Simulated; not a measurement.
## Cs on Ru(0001): change of the work function

How does one ordered layer of Cs (fcc site) change the work function of Ru(0001), and what dipole does each adsorbate carry?

Main program and level: unnamed code; plane-wave DFT, RPBE, built-in PAW.

## Step 1: Set-up

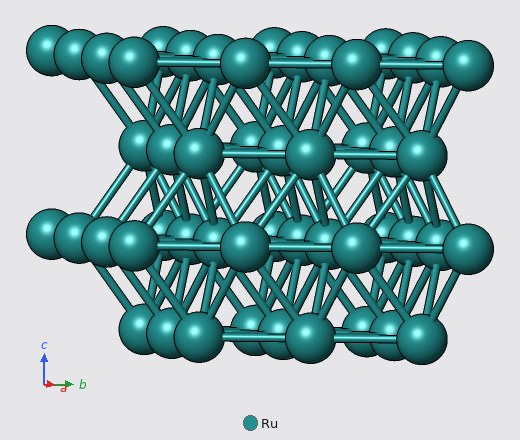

Start, viewed from the side, with the c axis up; ruthenium teal. 3×3×1 cells are drawn. Some periodic images of atoms are drawn too.

The cell holds 4 atoms: 4 Ru. Its edges and angles: a = 2.700 Å, b = 2.700 Å, c = 24.415 Å, α = 90.0°, β = 90.0°, γ = 60.0°. Vacuum lies along c.

## Step 2: The clean slab

The bare slab comes first, as the zero from which every change is counted. The two lowest layers are held at bulk places and the upper ones relax. The dipole correction removes the false field that a one-sided slab makes across the periodic vacuum, so each face gets a flat vacuum level of its own.

Input file input.yaml:

```yaml
crystal:
  lattice:
    - [2.7, 0.0, 0.0]
    - [1.35, 2.3382685902, 0.0]
    - [0.0, 0.0, 24.4152]
  atoms:
    - { symbol: Ru, position: [0.6666666667, 0.6666666667, 0.3686228251] }
    - { symbol: Ru, position: [0.0, 0.0, 0.4562076084] }
    - { symbol: Ru, position: [0.6666666667, 0.6666666667, 0.5437923916] }
    - { symbol: Ru, position: [0.0, 0.0, 0.6313771749] }
kpoints:
  mp_grid: { grid: [13, 13, 1] }
hamiltonian:
  xc: rpbe
scf:
  occupations: { method: fermi_dirac, width: 0.1 }
  convergence: { dr2_threshold: 1.0e-08 }
efield:
  axis: 3
  dipole_correction: true
  ramp_position: 0.97
  ramp_width: 0.06
relax:
  f_tol: 0.02
  max_steps: 60
  constraints: [{ sites: [0, 1] }]
output:
  write_potential: true
  write_density: true
  volumetric_format: npy
```

Run with:

```
dft run input.yaml --threads 4 --pin off --max-ram 6144MiB --backend cpu --events-out ev --progress --plain --runs-dir out
```

Numbers of over 12 decimals in the logs are rounded to 6 here.

The program printed:

```text
Engine: dft, aarch64-unknown-linux-gnu
Pseudopotentials: kind: paw
Pseudopotential: Ru, paw, valence charge 16, recommended cutoff 420 eV (normal), Ru.paw
Functional definition: RPBE
  parameter kappa = 0.804
  parameter beta = 0.066725
  exchange = rpbe_x(kappa = kappa, mu = beta*pi^2/3)
  correlation = pbe_c(beta = beta)
Crystal: 4 atoms, lattice volume = 154.141 Å³
Basis set: ecut = 420 eV, 3063 PW (Γ), exchange–correlation on 40×40×360 points (8 copies of the dense FFT grid, shifted against one another)
Bands: 39, of which v1, the nominal top of the filled ones, is band 32 counted from 1 (31 counted from 0)
Symmetry: 6 space group operations
k-points: 21 of 169 (time reversal used)
Non-local potential: Ru, projectors of the file, l = 0: 3, l = 1: 2, l = 2: 2, l = 3: 1
PAW form: soft (Blöchl's): semilocal exchange-correlation on the pseudo side does not see the compensation charge
PAW frozen core: Ru, regenerated for the run's functional, and the local potential with it (the file was generated under x = pbe(κ = 0.804, μ = 0.219515), c = pbe(β = 0.066725))
PAW one-centre angular grid: Ru, 590 points (default); XC on 64 Gauss nodes
Initial density: superposition of atomic densities (neutral atoms: chi_scale 0, normalization atom), corrected by the library's trained network
Initial wavefunctions: pseudopotential atomic-orbital guess
Functional: x = rpbe, c = pbe(β = 0.066725)
SCF iter   1: F=—  HF=-23542.055899 eV  |F-HF|=—  |Δ(HF+E_count)|=         —  Δρ=7.69e-3  dr2=2.80e-1  ethr=1.77e-3  p=0.000 e·Å  D=2.55e-14 V/Å  ΔV_dip=-0.00 eV  dr2_dipole=1.83e-7  V_vac-E_F(+/−)=4.68/4.68 eV  ⟨swp⟩=7.6  Hψ=3628  notcnv=0
efield: sawtooth ramp at fractional position 0.9700 (set: `efield.ramp_position`, or a place that a band, a saddle search or an elastic batch's reference lends), width 0.0600; the density the first Hamiltonian is built on has a dipole p = 0.000 e·Å; the dipole correction subtracts the counter field D = 2.55e-14 V/Å, which shifts the + side's vacuum level by -0.00 eV against the − side's; the planar-averaged density in the ramp window peaks in size at 5.1e-6 e/Å³
preconditioner: auto → LDOS  [metal: Δε(μ)=0.025 eV  Ē_g=4.706 eV  σ=0.100 eV  W_gap=0.06  n_scr=18 (ndim 8)  ℏωp=16.9 eV  f_vac=0.584  D(μ)=4.89/eV (n_scr^D=18)  β→1.0]
SCF iter   2: F=—  HF=-23542.055300 eV  |F-HF|=—  |Δ(HF+E_count)|=   5.99e-4  Δρ=2.69e-3  dr2=1.78e-2  ethr=4.38e-4  p=-0.000 e·Å  D=-8.12e-6 V/Å  ΔV_dip=0.00 eV  dr2_dipole=1.27e-7  V_vac-E_F(+/−)=4.83/4.83 eV  ⟨swp⟩=2.0  Hψ=1062  notcnv=0
SCF iter   3: F=—  HF=-23542.053787 eV  |F-HF|=—  |Δ(HF+E_count)|=   1.51e-3  Δρ=5.79e-4  dr2=8.60e-4  ethr=2.77e-5  p=-0.000 e·Å  D=-4.40e-6 V/Å  ΔV_dip=0.00 eV  dr2_dipole=2.86e-13  V_vac-E_F(+/−)=4.89/4.89 eV  ⟨swp⟩=2.4  Hψ=1308  notcnv=0
SCF iter   4: F=—  HF=-23542.053745 eV  |F-HF|=—  |Δ(HF+E_count)|=   4.25e-5  Δρ=1.50e-4  dr2=9.91e-5  ethr=1.34e-6  p=-0.000 e·Å  D=-2.25e-6 V/Å  ΔV_dip=0.00 eV  dr2_dipole=1.55e-8  V_vac-E_F(+/−)=4.89/4.89 eV  ⟨swp⟩=2.3  Hψ=1289  notcnv=0
SCF iter   5: F=—  HF=-23542.053731 eV  |F-HF|=—  |Δ(HF+E_count)|=   1.37e-5  Δρ=5.03e-5  dr2=7.01e-6  ethr=1.55e-7  p=-0.000 e·Å  D=-1.58e-6 V/Å  ΔV_dip=0.00 eV  dr2_dipole=3.26e-10  V_vac-E_F(+/−)=4.90/4.90 eV  ⟨swp⟩=3.0  Hψ=1454  notcnv=0
SCF iter   6: F=—  HF=-23542.053735 eV  |F-HF|=—  |Δ(HF+E_count)|=   3.94e-6  Δρ=1.70e-5  dr2=1.11e-6  ethr=1.10e-8  p=-0.000 e·Å  D=-1.70e-6 V/Å  ΔV_dip=0.00 eV  dr2_dipole=6.43e-10  V_vac-E_F(+/−)=4.90/4.90 eV  ⟨swp⟩=2.6  Hψ=1381  notcnv=0
SCF iter   7: F=—  HF=-23542.053735 eV  |F-HF|=—  |Δ(HF+E_count)|=   5.96e-8  Δρ=7.04e-6  dr2=1.57e-7  ethr=1.73e-9  p=-0.000 e·Å  D=-6.22e-7 V/Å  ΔV_dip=0.00 eV  dr2_dipole=1.98e-11  V_vac-E_F(+/−)=4.91/4.91 eV  ⟨swp⟩=2.3  Hψ=1346  notcnv=0
SCF iter   8: F=—  HF=-23542.053735 eV  |F-HF|=—  |Δ(HF+E_count)|=   1.49e-7  Δρ=2.73e-6  dr2=1.21e-8  ethr=2.46e-10  p=-0.000 e·Å  D=-3.99e-7 V/Å  ΔV_dip=0.00 eV  dr2_dipole=1.40e-11  V_vac-E_F(+/−)=4.91/4.91 eV  ⟨swp⟩=2.2  Hψ=1221  notcnv=0
SCF iter   9: F=-23542.053735 eV  HF=-23542.053735 eV  |F-HF|=2.65e-9  |Δ(HF+E_count)|=   4.12e-8  Δρ=5.59e-7  dr2=3.57e-10  ethr=1.56e-11  p=-0.000 e·Å  D=-1.05e-7 V/Å  ΔV_dip=0.00 eV  dr2_dipole=2.15e-12  V_vac-E_F(+/−)=4.91/4.91 eV  ⟨swp⟩=10.4  Hψ=6071  notcnv=0
SCF 1 converged in 9 iterations: F = -23542.053735 eV  dr2 = 3.57e-10
  greatest PAW one-centre occupation: 0.997 electrons in one spin orbital (limit 2), on the Ru atom at site 3 (counted from 0), in its partial waves of l = 0
relax step   1: F+E_penalty+E_count = -23542.05373503 eV  Δ(F+E_penalty+E_count) = +0.000e0 eV  max|allowed force component| = 5.715e-1 eV/Å  Δτ_max = 0.0000 Å  (9 SCF iters, accepted)
Initial density: handed on by an earlier stage of this run
Initial wavefunctions: those handed on with the density
iter 1 solved again at ethr=1.10e-5 eV; its pass at ethr=3.10e-3 eV (dr2=7.01e-3 eV) is discarded
SCF iter   1: F=—  HF=-23542.065765 eV  |F-HF|=—  |Δ(HF+E_count)|=         —  Δρ=2.03e-3  dr2=6.84e-3  ethr=1.10e-5  p=-0.000 e·Å  D=-1.20e-7 V/Å  ΔV_dip=0.00 eV  dr2_dipole=2.74e-4  V_vac-E_F(+/−)=4.90/4.90 eV  ⟨swp⟩=2.2  Hψ=2604  notcnv=0
efield: sawtooth ramp at fractional position 0.9700 (set: `efield.ramp_position`, or a place that a band, a saddle search or an elastic batch's reference lends), width 0.0600; the density the first Hamiltonian is built on has a dipole p = -0.000 e·Å; the dipole correction subtracts the counter field D = -1.20e-7 V/Å, which shifts the + side's vacuum level by +0.00 eV against the − side's; the planar-averaged density in the ramp window peaks in size at 1.5e-6 e/Å³
preconditioner: auto → LDOS  [metal: Δε(μ)=0.028 eV  Ē_g=4.726 eV  σ=0.100 eV  W_gap=0.07  n_scr=18 (ndim 8)  ℏωp=16.9 eV  f_vac=0.583  D(μ)=5.04/eV (n_scr^D=18)  β→1.0]
SCF iter   2: F=—  HF=-23542.065670 eV  |F-HF|=—  |Δ(HF+E_count)|=   9.50e-5  Δρ=1.14e-3  dr2=4.36e-3  ethr=1.07e-5  p=0.001 e·Å  D=1.34e-3 V/Å  ΔV_dip=-0.03 eV  dr2_dipole=1.46e-4  V_vac-E_F(+/−)=4.85/4.88 eV  ⟨swp⟩=2.5  Hψ=1664  notcnv=0
SCF iter   3: F=—  HF=-23542.064934 eV  |F-HF|=—  |Δ(HF+E_count)|=   7.37e-4  Δρ=4.21e-4  dr2=6.76e-4  ethr=6.82e-6  p=0.001 e·Å  D=8.61e-4 V/Å  ΔV_dip=-0.02 eV  dr2_dipole=1.12e-6  V_vac-E_F(+/−)=4.87/4.89 eV  ⟨swp⟩=2.0  Hψ=1187  notcnv=0
SCF iter   4: F=—  HF=-23542.064790 eV  |F-HF|=—  |Δ(HF+E_count)|=   1.43e-4  Δρ=9.80e-5  dr2=2.02e-5  ethr=1.06e-6  p=0.001 e·Å  D=9.36e-4 V/Å  ΔV_dip=-0.02 eV  dr2_dipole=8.08e-7  V_vac-E_F(+/−)=4.86/4.89 eV  ⟨swp⟩=3.3  Hψ=1595  notcnv=0
SCF iter   5: F=—  HF=-23542.064781 eV  |F-HF|=—  |Δ(HF+E_count)|=   9.34e-6  Δρ=2.74e-5  dr2=2.88e-6  ethr=3.15e-8  p=0.001 e·Å  D=1.04e-3 V/Å  ΔV_dip=-0.03 eV  dr2_dipole=7.85e-10  V_vac-E_F(+/−)=4.86/4.88 eV  ⟨swp⟩=2.5  Hψ=1405  notcnv=0
SCF iter   6: F=—  HF=-23542.064786 eV  |F-HF|=—  |Δ(HF+E_count)|=   4.42e-6  Δρ=1.08e-5  dr2=6.28e-7  ethr=4.49e-9  p=0.001 e·Å  D=1.09e-3 V/Å  ΔV_dip=-0.03 eV  dr2_dipole=1.15e-8  V_vac-E_F(+/−)=4.86/4.88 eV  ⟨swp⟩=2.1  Hψ=1240  notcnv=0
SCF iter   7: F=—  HF=-23542.064786 eV  |F-HF|=—  |Δ(HF+E_count)|=   6.84e-8  Δρ=3.82e-6  dr2=3.25e-8  ethr=9.81e-10  p=0.001 e·Å  D=1.12e-3 V/Å  ΔV_dip=-0.03 eV  dr2_dipole=4.55e-9  V_vac-E_F(+/−)=4.86/4.88 eV  ⟨swp⟩=2.1  Hψ=1228  notcnv=0
SCF iter   8: F=-23542.064786 eV  HF=-23542.064786 eV  |F-HF|=1.33e-8  |Δ(HF+E_count)|=   1.97e-8  Δρ=1.43e-6  dr2=5.46e-9  ethr=1.56e-11  p=0.001 e·Å  D=1.14e-3 V/Å  ΔV_dip=-0.03 eV  dr2_dipole=4.09e-10  V_vac-E_F(+/−)=4.86/4.88 eV  ⟨swp⟩=10.9  Hψ=6367  notcnv=0
SCF 2 converged in 8 iterations: F = -23542.064786 eV  dr2 = 5.46e-9
relax step   2: F+E_penalty+E_count = -23542.06478560 eV  Δ(F+E_penalty+E_count) = -1.105e-2 eV  max|allowed force component| = 1.143e-1 eV/Å  Δτ_max = 0.0419 Å  (8 SCF iters, accepted)
SCF iter   1: F=—  HF=-23542.065368 eV  |F-HF|=—  |Δ(HF+E_count)|=         —  Δρ=4.93e-4  dr2=2.08e-3  ethr=3.92e-6  p=0.001 e·Å  D=1.14e-3 V/Å  ΔV_dip=-0.03 eV  dr2_dipole=6.80e-4  V_vac-E_F(+/−)=4.86/4.88 eV  ⟨swp⟩=2.5  Hψ=1617  notcnv=0
efield: sawtooth ramp at fractional position 0.9700 (set: `efield.ramp_position`, or a place that a band, a saddle search or an elastic batch's reference lends), width 0.0600; the density the first Hamiltonian is built on has a dipole p = 0.001 e·Å; the dipole correction subtracts the counter field D = 1.14e-3 V/Å, which shifts the + side's vacuum level by -0.03 eV against the − side's; the planar-averaged density in the ramp window peaks in size at 1.5e-6 e/Å³
preconditioner: auto → LDOS  [metal: Δε(μ)=0.038 eV  Ē_g=4.717 eV  σ=0.100 eV  W_gap=0.09  n_scr=18 (ndim 8)  ℏωp=16.9 eV  f_vac=0.583  D(μ)=5.05/eV (n_scr^D=18)  β→1.0]
SCF iter   2: F=—  HF=-23542.065348 eV  |F-HF|=—  |Δ(HF+E_count)|=   2.06e-5  Δρ=2.05e-4  dr2=1.97e-4  ethr=3.25e-6  p=0.001 e·Å  D=9.02e-4 V/Å  ΔV_dip=-0.02 eV  dr2_dipole=9.09e-6  V_vac-E_F(+/−)=4.86/4.89 eV  ⟨swp⟩=2.0  Hψ=1211  notcnv=0
SCF iter   3: F=—  HF=-23542.065328 eV  |F-HF|=—  |Δ(HF+E_count)|=   1.99e-5  Δρ=1.36e-4  dr2=6.88e-5  ethr=3.08e-7  p=0.001 e·Å  D=9.27e-4 V/Å  ΔV_dip=-0.02 eV  dr2_dipole=2.22e-8  V_vac-E_F(+/−)=4.86/4.89 eV  ⟨swp⟩=3.0  Hψ=1672  notcnv=0
SCF iter   4: F=—  HF=-23542.065308 eV  |F-HF|=—  |Δ(HF+E_count)|=   1.97e-5  Δρ=1.86e-5  dr2=6.17e-7  ethr=1.08e-7  p=0.001 e·Å  D=9.12e-4 V/Å  ΔV_dip=-0.02 eV  dr2_dipole=1.60e-8  V_vac-E_F(+/−)=4.86/4.89 eV  ⟨swp⟩=2.4  Hψ=1265  notcnv=0
SCF iter   5: F=—  HF=-23542.065308 eV  |F-HF|=—  |Δ(HF+E_count)|=   3.71e-7  Δρ=8.03e-6  dr2=1.92e-7  ethr=9.64e-10  p=0.001 e·Å  D=9.11e-4 V/Å  ΔV_dip=-0.02 eV  dr2_dipole=4.51e-9  V_vac-E_F(+/−)=4.86/4.89 eV  ⟨swp⟩=3.1  Hψ=1786  notcnv=0
SCF iter   6: F=—  HF=-23542.065308 eV  |F-HF|=—  |Δ(HF+E_count)|=   1.70e-7  Δρ=3.96e-6  dr2=4.74e-8  ethr=3.00e-10  p=0.001 e·Å  D=9.08e-4 V/Å  ΔV_dip=-0.02 eV  dr2_dipole=1.96e-10  V_vac-E_F(+/−)=4.86/4.89 eV  ⟨swp⟩=2.3  Hψ=1340  notcnv=0
SCF iter   7: F=-23542.065308 eV  HF=-23542.065308 eV  |F-HF|=1.28e-8  |Δ(HF+E_count)|=   1.70e-8  Δρ=1.12e-6  dr2=3.03e-9  ethr=1.56e-11  p=0.001 e·Å  D=9.04e-4 V/Å  ΔV_dip=-0.02 eV  dr2_dipole=4.16e-10  V_vac-E_F(+/−)=4.86/4.89 eV  ⟨swp⟩=8.7  Hψ=6486  notcnv=0
SCF 3 converged in 7 iterations: F = -23542.065308 eV  dr2 = 3.03e-9
relax step   3: F+E_penalty+E_count = -23542.06530803 eV  Δ(F+E_penalty+E_count) = -5.224e-4 eV  max|allowed force component| = 8.338e-3 eV/Å  Δτ_max = 0.0076 Å  (7 SCF iters, accepted)
NSCF: frozen V_eff on 21 k-points
the band table was solved once a step of the walk had ended and its energy, with any forces and stress, was formed, with the checks that follow a solve (3511 applications of the Hamiltonian). They found nothing against the state; the energy, forces and stress were not computed again (output.eigenvalues in the input reference)
WARN: The input density's exchange-correlation potential varies sharply where the density is thin. Do not read a vacuum level from v_tot or v_xc, or from such a field of the output density. On a cell that repeats whose density bears no net charge and no dipole along the vacuum's axis use v_es (v_loc + v_h of the components); under efield.dipole_correction with no amplitude use v_es + v_field, which holds any external [...]
SCF converged after 7 iterations
Free energy (F): -23542.065308 eV
Harris-Foulkes:  -23542.065308 eV  (|F-HF|=1.28e-8)
Internal energy: -23541.901512 eV  (E = F + TS)
E sigma→0 (E₀):  -23541.983410 eV
Entropy (-TS):   -0.163796 eV (-40.949 meV/atom)
Fermi energy:    5.219849 eV
Dipole field:    D = 0.000935 V/Å  (p = 0.000796 e·Å, saw-weighted, corrected)
Work function:   Φ+ = 4.8638 eV   Φ− = 4.8866 eV
Levels:          The Fermi level and band energies are counted from a zero that moves with the ramp; work functions are not
--- Per-component energies (eV) ---
  E_band       = -1372.229303
  E_kinetic    = 2053.604115
  E_local      = -107931.026171  (includes V_loc(G=0)·N_el)
  E_nonlocal   = 1370.687244
  E_hartree    = 52486.094319
  E_xc         = -760.037911
  E_vxc        = -952.586073  (∫ρ·V_xc dr)
  E_paw        = -13872.234148  (= ΣΔE_a)
  E_vpaw       = -885.103768  (= ΣTr[D̂ρ^β])
  E_aug_tail   = -0.000722  (compensation charges beyond the density's cutoff)
  E_efield     = 0.000000  (sawtooth field / dipole correction)
  E_vefield    = -0.000521  (∫n·V_field dr)
  E_ewald      = 43111.412549
  E_core_change = -0.400788  (= ΣΔE_core)
  E_smearing   = -0.163796  (= −TS)
  E_closure    = -0.000000  (closes the sum)
  Σ components = -23542.065308   (vs F -23542.065308, Δ=0.00e0)
--- Forces (eV/Å), atoms counted from 1 ---
  atom   1  Ru     0.00000000     0.00000000     0.37420844
  atom   2  Ru    -0.00000000     0.00000000    -0.36304769
  atom   3  Ru    -0.00000000    -0.00000000    -0.00283791
  atom   4  Ru    -0.00000000    -0.00000000    -0.00833818
  max |Σ_I F_I| component: 1.53e-5 eV/Å
--- Band table (eV; the first three rows and the last of 21) ---
  k-point 0: bands = [... 28 lower, 3.2475, 3.2475, 3.4472, 4.4329, 4.4329, 5.3200, 5.3708, 5.3708, ... 3 higher]
  k-point 1: bands = [... 28 lower, 3.2679, 3.3908, 3.5073, 4.2809, 4.3770, 4.8863, 5.1512, 5.3199, ... 3 higher]
  k-point 2: bands = [... 28 lower, 3.3709, 3.5790, 3.8104, 3.8350, 4.2743, 4.4146, 4.9441, 5.2292, ... 3 higher]
  k-point 20: bands = [... 28 lower, 3.3084, 3.9643, 4.6048, 5.7680, 5.7899, 5.9544, 6.3692, 6.5394, ... 3 higher]
--- Relaxed structure (3 steps of the walk, 3 accepted, 0 SCFs on fresh bases) ---
  F+E_penalty+E_count = -23542.06530803 eV   max|allowed force component| = 8.338e-3 eV/Å
  atoms:
    - { symbol: Ru, position: [0.666667, 0.666667, 0.3686228251] }
    - { symbol: Ru, position: [0.0, 0.0, 0.456208] }
    - { symbol: Ru, position: [0.666667, 0.666667, 0.545369] }
    - { symbol: Ru, position: [-1.4936934582974936e-19, 0, 0.631228] }
```

The job ended after 25 s (4 threads of Arm Neoverse N1, shared host; peak memory 0.46 GiB).

The steps of the relaxation:

```csv
step,energy less that of the first step (eV),largest force component (eV/Å)
1,0.0000,0.5715
2,-0.0111,0.1143
3,-0.0116,0.0083
```

The run keeps the 6 symmetry operations that it works with, so distortions that break them were not tested.

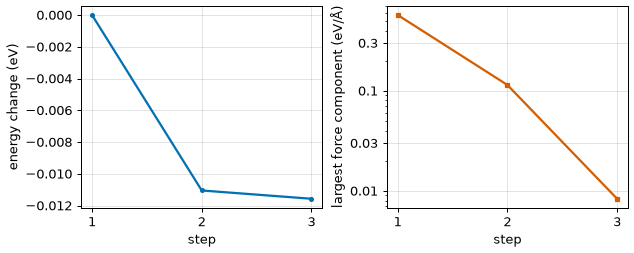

Energy and largest force along the relaxation.

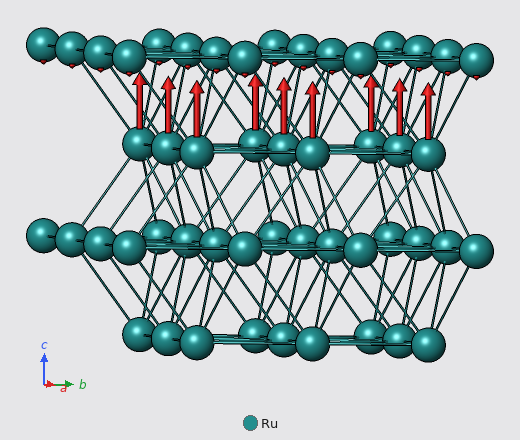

Displacements in the relaxation, exaggerated; the longest in the cell stands for 0.04 Å. 3×3×1 cells are drawn. Some periodic images of atoms are drawn too.

The atoms that moved most (Å):

```csv
atom,dx,dy,dz,length
Ru3,0.000,0.000,0.038,0.038
```

Final coordinates:

```xyz
4
Lattice="2.7000 0.0000 0.0000 1.3500 2.3383 0.0000 0.0000 0.0000 24.4152" Properties=species:S:1:pos:R:3
Ru    2.7000    1.5588    9.0000
Ru    0.0000    0.0000   11.1384
Ru    2.7000    1.5588   13.3153
Ru    0.0000    0.0000   15.4116
```

Numbers from this step:

* energy at zero smearing: -23541.9834 eV
* work function, upper face: 4.864 eV
* work function, lower face: 4.887 eV
* dipole along the normal: 7.96e-4 e·Å
* step between the vacuum levels: -0.02283 eV

Running mean over 2.138 Å of the planar mean; the ramp of the sawtooth is left out. Table of electron's electrostatic potential energy less the Fermi level by z:

```csv
z (Å),electron's electrostatic potential energy less the Fermi level (eV)
3,4.89
4,4.89
5,4.88
6,4.79
7,3.75
8,-6.40
9,-14.3
10,-14.7
11,-14.8
12,-14.4
13,-14.8
14,-15.3
15,-14.9
16,-11.8
17,1.42
18,4.60
19,4.84
20,4.86
21,4.86
```

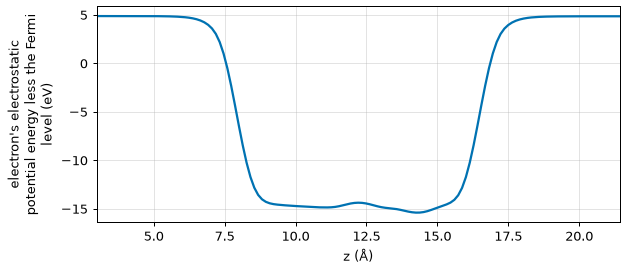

Electron's electrostatic potential energy less the Fermi level, plotted against z.

The relaxation took 3 steps and lowered the energy by 0.012 eV; the largest force on the free atoms ends at 0.0083 eV/Å.

The work function of the upper face is 4.86 eV.

(Part 1 of 4 ends here.)

[Logs are printed without paths, hosts, clocks, repeated set-up lines and the standing remarks that a program may print on its own settings, such as how far it seeks lower states.]

[Hosts, paths, dates, database ids (printed as entryN), source tags and the programs' standing remarks are cut or masked in the printed files.]

[Maps of the electrostatic potential energy from the program leave out the sawtooth potential of an applied field or a dipole correction, so their vacuum need not be flat; planar profiles and work functions include it.]
